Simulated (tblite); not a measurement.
**Geometry relaxation of C$_{3}$H$_{13}$NSSi$_{2}$ (part 1 of 2)**

System: C$_{3}$H$_{13}$NSSi$_{2}$.
Method: GFN2-xTB geometry optimisation, gas phase (tblite 0.8.0).

It belongs to a series of runs on one base structure; here: H on N replaced by C2H5.

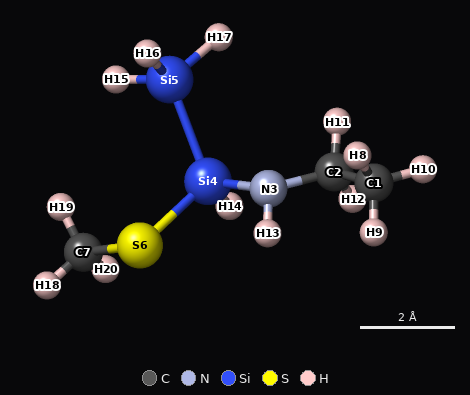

Fig. 1: The structure as given in the input (ball-and-stick view, seen at a tilt; atoms are numbered from 1 in the order of the input).

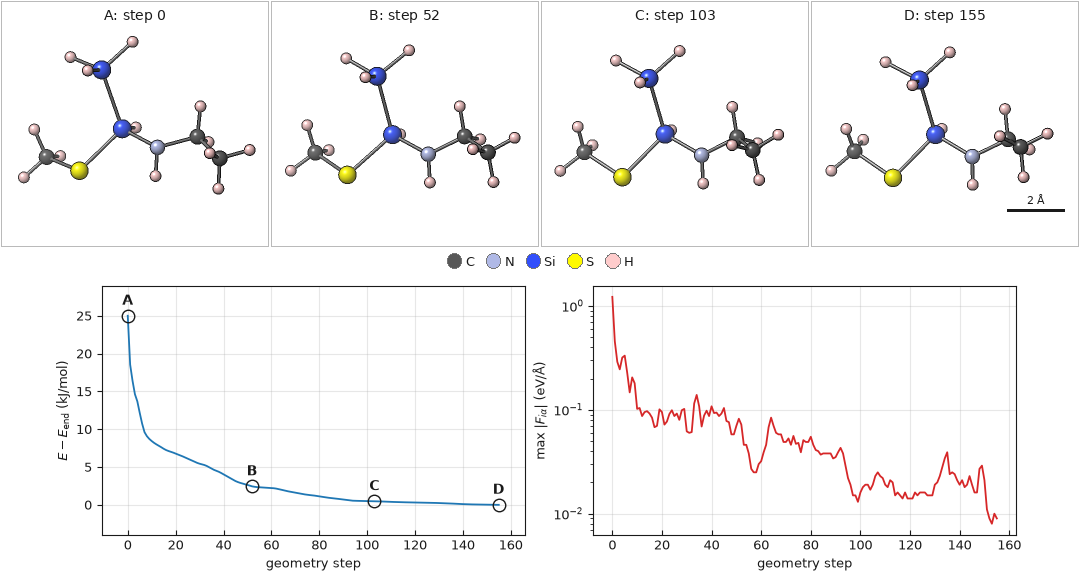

Fig. 2: Frames of the relaxation (ball-and-stick view, seen at a tilt) above the curves, on which the letters mark them (steps are counted from 0).

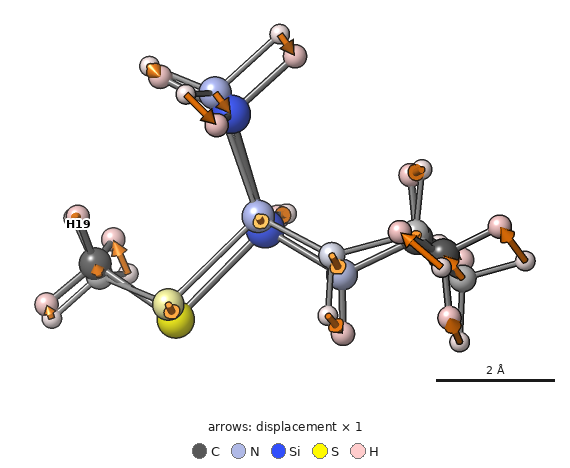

Fig. 3: Start (faint) and end (solid) with the displacements as orange arrows, at true length (ball-and-stick view, seen at a tilt). The two geometries are laid on each other by the best rigid fit. H8 moves most after the best rigid fit: 0.93 Å. By element the largest moves are H 0.93 Å, N 0.65 Å, C 0.57 Å, S 0.50 Å, Si 0.46 Å. Among the contacts that change: C2–N3 1.473 → 1.440 Å, Si4–S6 2.136 → 2.160 Å, Si5–H15 1.487 → 1.468 Å, C1–H10 1.103 → 1.087 Å. Among the angles that change: Si4–N3–H13 108.0° → 120.5°, N3–Si4–H14 107.2° → 113.3°, Si4–S6–C7 103.9° → 98.4°. The energy falls by 25.0 kJ/mol in 155 geometry steps. Largest force component: 1.2 eV/Å at the start, 0.009 eV/Å at the end. (Atoms are counted from 1 in the order of the input.)

The input that produced these results follows, with the program's output.

## The input
```
{"job": {"kind": "relax", "xc": "GFN2-xTB", "basis": "xTB"}, "charge": 0, "multiplicity": 1}
C     -3.380300     0.700000     0.145700
C     -2.209500    -0.009300    -0.495200
N     -0.948400     0.478200     0.088900
Si     0.598400    -0.087700    -0.309000
Si     1.166300    -2.116500     0.683100
S      1.873800     1.517300     0.292200
C      3.464400     1.117200    -0.473700
H     -3.410200     0.547400     1.234000
H     -3.342100     1.778000    -0.039400
H     -4.330400     0.323500    -0.269600
H     -2.311700    -1.092600    -0.309300
H     -2.227400     0.147900    -1.567800
H     -0.936700     1.499900     0.028900
H      0.666700    -0.175000    -1.781500
H      2.551100    -2.487800     0.287000
H      1.109000    -2.052100     2.175000
H      0.255600    -3.196700     0.221000
H      4.181200     1.901100    -0.244200
H      3.856900     0.175600    -0.071700
H      3.368100     1.042300    -1.550300
```

The first line tells a small driver script what to run in tblite; the rest is the geometry in Å.

Run as:
```bash
OMP_NUM_THREADS=1 python <driver script> task.json out
```

## The program's output
```
step      E/eV     max force
  0    -617.77079    1.386
  1    -617.83773    0.542
  2    -617.85997    0.354
  3    -617.87835    0.278
  4    -617.88812    0.333
  5    -617.90384    0.388
  6    -617.91860    0.326
  7    -617.93031    0.178
  8    -617.93585    0.237
  9    -617.93959    0.205
 10    -617.94248    0.113
 11    -617.94500    0.111
 12    -617.94712    0.113
 13    -617.94899    0.099
 14    -617.95098    0.105
 15    -617.95306    0.103
 16    -617.95483    0.098
 17    -617.95613    0.081
 18    -617.95721    0.078
 19    -617.95837    0.106
 20    -617.95964    0.099
 21    -617.96091    0.098
 22    -617.96218    0.090
 23    -617.96360    0.105
 24    -617.96512    0.116
 25    -617.96661    0.094
 26    -617.96802    0.093
 27    -617.96943    0.098
 28    -617.97093    0.112
 29    -617.97242    0.109
 30    -617.97355    0.078
 31    -617.97440    0.070
 32    -617.97533    0.078
 33    -617.97665    0.134
 34    -617.97845    0.168
 35    -617.98036    0.144
 36    -617.98194    0.082
 37    -617.98321    0.100
 38    -617.98457    0.112
 39    -617.98624    0.111
 40    -617.98811    0.115
 41    -617.98997    0.106
 42    -617.99179    0.107
 43    -617.99375    0.112
 44    -617.99566    0.098
 45    -617.99733    0.109
 46    -617.99871    0.083
 47    -617.99984    0.085
 48    -618.00075    0.068
 49    -618.00159    0.063
 50    -618.00252    0.076
 51    -618.00361    0.112
 52    -618.00463    0.112
 53    -618.00521    0.071
 54    -618.00561    0.049
 55    -618.00582    0.043
 56    -618.00608    0.031
 57    -618.00627    0.032
 58    -618.00649    0.031
 59    -618.00666    0.035
 60    -618.00687    0.033
 61    -618.00717    0.041
 62    -618.00765    0.052
 63    -618.00832    0.071
 64    -618.00911    0.085
 65    -618.00991    0.071
 66    -618.01069    0.066
 67    -618.01140    0.059
 68    -618.01201    0.058
 69    -618.01257    0.056
 70    -618.01311    0.055
 71    -618.01370    0.057
 72    -618.01437    0.058
 73    -618.01507    0.071
 74    -618.01565    0.063
 75    -618.01610    0.052
 76    -618.01652    0.049
 77    -618.01682    0.053
 78    -618.01726    0.053
 79    -618.01774    0.053
 80    -618.01825    0.056
 81    -618.01879    0.047
 82    -618.01930    0.048
 83    -618.01982    0.041
 84    -618.02027    0.041
 85    -618.02062    0.043
 86    -618.02094    0.043
 87    -618.02134    0.042
 88    -618.02178    0.043
 89    -618.02220    0.037
 90    -618.02263    0.048
 91    -618.02309    0.049
 92    -618.02355    0.055
 93    -618.02393    0.047
 94    -618.02424    0.031
 95    -618.02439    0.025
 96    -618.02446    0.022
 97    -618.02453    0.016
 98    -618.02459    0.016
 99    -618.02465    0.014
100    -618.02471    0.018
101    -618.02480    0.023
102    -618.02489    0.023
103    -618.02498    0.025
104    -618.02507    0.022
105    -618.02517    0.024
106    -618.02530    0.027
107    -618.02546    0.031
108    -618.02563    0.026
109    -618.02576    0.022
110    -618.02586    0.020
111    -618.02596    0.019
112    -618.02608    0.023
113    -618.02622    0.023
114    -618.02633    0.019
115    -618.02640    0.019
116    -618.02644    0.020
117    -618.02650    0.019
118    -618.02655    0.020
119    -618.02661    0.017
120    -618.02666    0.018
121    -618.02673    0.019
122    -618.02681    0.017
123    -618.02690    0.021
124    -618.02699    0.025
125    -618.02706    0.020
126    -618.02713    0.016
127    -618.02718    0.018
128    -618.02725    0.019
129    -618.02734    0.020
130    -618.02745    0.023
131    -618.02756    0.024
132    -618.02768    0.026
133    -618.02782    0.033
134    -618.02795    0.038
135    -618.02811    0.045
136    -618.02826    0.031
137    -618.02845    0.027
138    -618.02854    0.025
139    -618.02877    0.023
140    -618.02892    0.024
141    -618.02905    0.027
142    -618.02915    0.020
143    -618.02925    0.021
144    -618.02934    0.027
145    -618.02941    0.025
146    -618.02948    0.020
147    -618.02956    0.020
148    -618.02964    0.030
149    -618.02972    0.036
150    -618.02979    0.028
151    -618.02983    0.012
152    -618.02986    0.010
153    -618.02988    0.011
154    -618.02990    0.013
155    -618.02991    0.010
```

## Trajectory as extended XYZ (Å, eV, eV/Å), 11 of the 156 frames kept, from step=0 to step=155
```
20
Properties=species:S:1:pos:R:3:forces:R:3 step=0 energy=-617.77079
C    -3.3803    0.7000    0.1457   -0.7880   0.1920   0.2490
C    -2.2095   -0.0093   -0.4952    0.5470  -0.2270   0.7810
N    -0.9484    0.4782    0.0889   -1.1120   0.6990  -0.1950
Si    0.5984   -0.0877   -0.3090    0.4490  -1.2220  -0.4760
Si    1.1663   -2.1165    0.6831   -0.0980   0.0370   0.2080
S     1.8738    1.5173    0.2922    0.2150   0.5440   0.1490
C     3.4644    1.1172   -0.4737    0.3770  -0.4720   0.0480
H    -3.4102    0.5474    1.2340    0.1480  -0.0070  -0.3900
H    -3.3421    1.7780   -0.0394    0.0540  -0.1870   0.0100
H    -4.3304    0.3235   -0.2696    0.3990   0.1260   0.1370
H    -2.3117   -1.0926   -0.3093    0.3430   0.3200  -0.0220
H    -2.2274    0.1479   -1.5678    0.0330   0.0310  -0.3730
H    -0.9367    1.4999    0.0289   -0.3300  -0.2670   0.2750
H     0.6667   -0.1750   -1.7815    0.2940   0.0530  -0.1390
H     2.5511   -2.4878    0.2870   -0.3090   0.0090   0.1410
H     1.1090   -2.0521    2.1750    0.0650  -0.1150  -0.4920
H     0.2556   -3.1967    0.2210    0.2680   0.2390   0.1430
H     4.1812    1.9011   -0.2442   -0.2050   0.1060   0.1040
H     3.8569    0.1756   -0.0717   -0.2110   0.1700  -0.0820
H     3.3681    1.0423   -1.5503   -0.1400  -0.0300  -0.0770
20
Properties=species:S:1:pos:R:3:forces:R:3 step=16 energy=-617.95483
C    -3.3824    0.6894    0.1583    0.0220  -0.0040   0.0000
C    -2.1835    0.0073   -0.4861   -0.0040  -0.0360  -0.0010
N    -0.9363    0.5525   -0.0019   -0.0210  -0.0290   0.0360
Si    0.6046   -0.0886   -0.3842   -0.0430  -0.0260  -0.0840
Si    1.1286   -2.0884    0.6706   -0.0240   0.0520   0.0170
S     1.8531    1.5497    0.2737    0.0310   0.0400   0.0060
C     3.4369    1.0830   -0.4760    0.0140  -0.0110   0.0100
H    -3.3832    0.5330    1.2351    0.0270   0.0050  -0.0410
H    -3.3426    1.7599   -0.0387   -0.0450  -0.0240   0.0180
H    -4.3079    0.2931   -0.2565    0.0580   0.0190   0.0400
H    -2.1920   -1.0626   -0.2646    0.0370  -0.0550   0.0400
H    -2.2591    0.1055   -1.5784    0.0070   0.0470  -0.0290
H    -0.9955    1.5440    0.1821   -0.0270  -0.0030  -0.0390
H     0.8451   -0.1535   -1.8479    0.0160   0.0270   0.0470
H     2.4972   -2.4869    0.3215    0.0430  -0.0230  -0.0300
H     1.1015   -2.0606    2.1347   -0.0360   0.0330   0.0140
H     0.2608   -3.1906    0.2470   -0.0320   0.0170  -0.0250
H     4.1328    1.8796   -0.2315    0.0270  -0.0400  -0.0200
H     3.7853    0.1424   -0.0583   -0.0240   0.0110   0.0070
H     3.3315    1.0023   -1.5545   -0.0280   0.0000   0.0350
20
Properties=species:S:1:pos:R:3:forces:R:3 step=31 energy=-617.97440
C    -3.3517    0.6381    0.1817   -0.0430   0.0020   0.0170
C    -2.1566   -0.0223   -0.4878   -0.0010   0.0260   0.0120
N    -0.9286    0.5664   -0.0080    0.0230   0.0120  -0.0160
Si    0.6255   -0.0196   -0.4114    0.0480  -0.0210  -0.0020
Si    1.0982   -2.0238    0.6464   -0.0250  -0.0070   0.0120
S     1.8681    1.6089    0.2831   -0.0230  -0.0130  -0.0060
C     3.4212    1.0455   -0.4592   -0.0020  -0.0020   0.0110
H    -3.3026    0.5094    1.2600    0.0330  -0.0080   0.0040
H    -3.3530    1.7041   -0.0394   -0.0320  -0.0050   0.0060
H    -4.2831    0.2098   -0.1771   -0.0080  -0.0310  -0.0280
H    -2.1359   -1.0940   -0.2682    0.0600   0.0300   0.0210
H    -2.2383    0.0860   -1.5786   -0.0530  -0.0080  -0.0190
H    -1.0222    1.5634    0.1277   -0.0160   0.0100  -0.0170
H     0.9264   -0.0523   -1.8636   -0.0530   0.0200   0.0040
H     2.4508   -2.4956    0.3235    0.0220   0.0110   0.0070
H     1.0180   -1.9643    2.1076    0.0070  -0.0010   0.0070
H     0.1927   -3.0873    0.2051   -0.0400  -0.0090  -0.0160
H     4.1692    1.8009   -0.2427    0.0190  -0.0340  -0.0090
H     3.7067    0.0928   -0.0218    0.0340   0.0220  -0.0030
H     3.2901    0.9445   -1.5328    0.0490   0.0070   0.0140
```

The GFN2-xTB geometry optimisation behind this (20 atoms in its input) took 2.6 s on one thread of Arm Neoverse N1, with a peak memory of 0.18 GiB. The host was shared with other jobs, which can slow a run.
